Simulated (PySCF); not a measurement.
C2H7BCl3Ga (SMILES ClCC[BH-]1[Cl+][GaH2-][Cl+]1)

Input

```
{"job": {"kind": "uv", "xc": "PBE0", "basis": "def2-SVPD", "nstates": 8, "ntriplets": 3}, "charge": 0, "multiplicity": 1}
Cl    -3.179433     1.202428     0.205145
C     -1.430194     0.818496     0.245232
C     -1.043941    -0.098173    -0.906287
B      0.524090    -0.475817    -0.964599
Cl     1.579432     1.102483    -0.981767
Ga     2.039818     0.741583     1.209796
Cl     1.076080    -1.242548     0.685247
H     -0.910146     1.780089     0.190693
H     -1.247082     0.351362     1.217876
H     -1.336981     0.381830    -1.842503
H     -1.635965    -1.013181    -0.835435
H      0.857165    -1.176601    -1.848838
H      1.141265     1.584327     2.150427
H      3.565213     0.603301     1.452847
```

Launched as:

```sh
OMP_NUM_THREADS=1 python probes_run.py task.json out
```

Geometry: GFN2-xTB.

Computed with PBE0/def2-SVPD, SCF density, gas phase (PySCF).

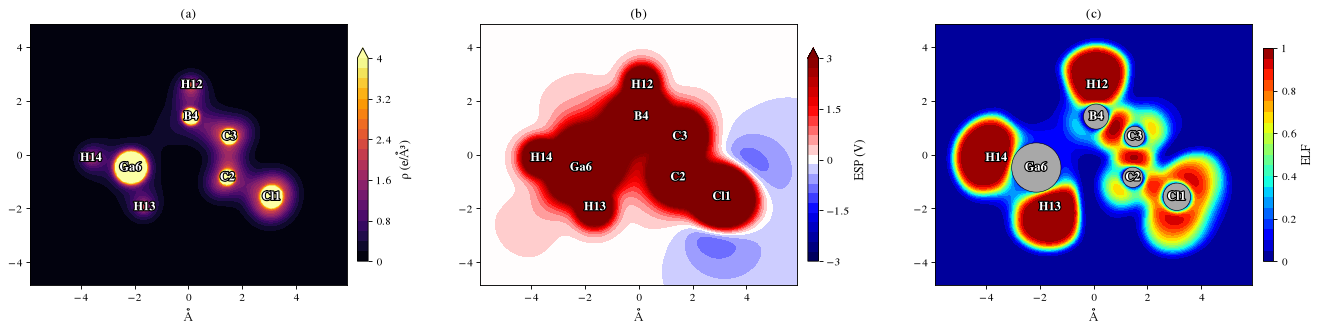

Figure 1. (a) electron density; (b) molecular electrostatic potential; (c) ELF on the plane of atoms Cl1, C2 and C3. Grey discs cover the atomic cores in the ELF map.

Describe what can be read from this map.

Answer. Atoms in the plane: Cl, C, B, Ga and H. C–C (1.52 Å): the density is about 1.7 e/Å³ at the midpoint; the ELF peaks at about 0.95 between the atoms (a shared electron pair). C–B (1.61 Å): ρ is about 1.3 e/Å³ halfway; the ELF peaks at about 1 between the atoms: a covalent bond. C–Cl (1.79 Å): the density is about 1.3 e/Å³ at the midpoint; the ELF peaks at about 0.90 between the atoms: a covalent bond. B–H (1.18 Å): ρ at the midpoint is about 1.3 e/Å³; the ELF climbs to about 1 towards the hydrogen, as it does in any bond to H (a covalent bond by its length). The ELF also peaks beside Cl1, away from the bonds: lone-pair regions. In this plane, outside the dense part of the molecule, the potential is most negative (−0.9 V) near Cl1.

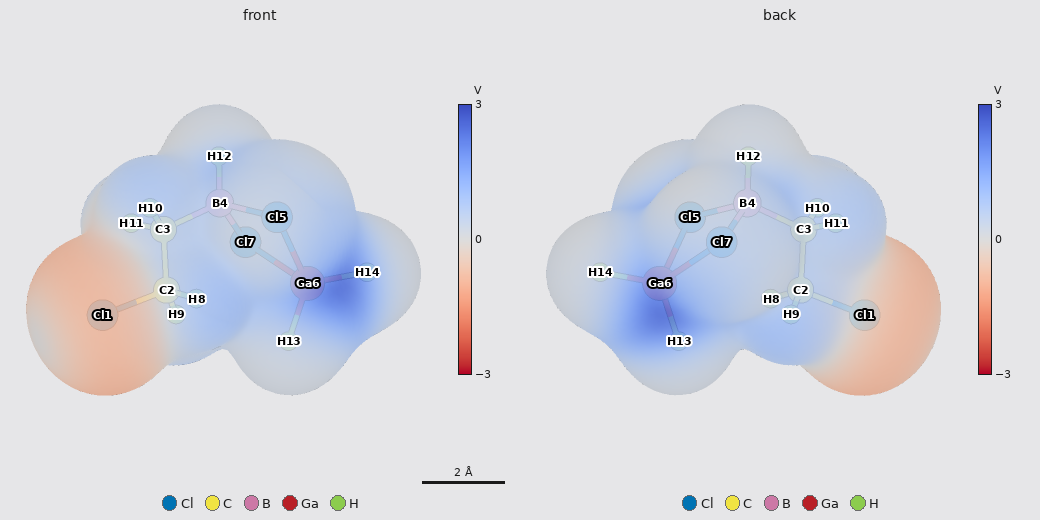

Figure 2. The molecular electrostatic potential painted on the density surface at 0.002 e/bohr³, seen from the front and from behind; the colour scale runs from red (negative) to blue (positive).

Describe the electrostatic potential map.

Answer. The most negative region (about −0.9 V, or −21 kcal/mol for a unit charge) lies over Cl1, the most positive (about +2.3 V, or +53 kcal/mol for a unit charge) over Ga6.

The TDDFT PBE0/def2-SVPD run behind this (14 atoms in its input) took 2 min of wall time on one thread of Arm Neoverse N1, with a peak memory of 1 GiB. The host was shared, so the time is rough.
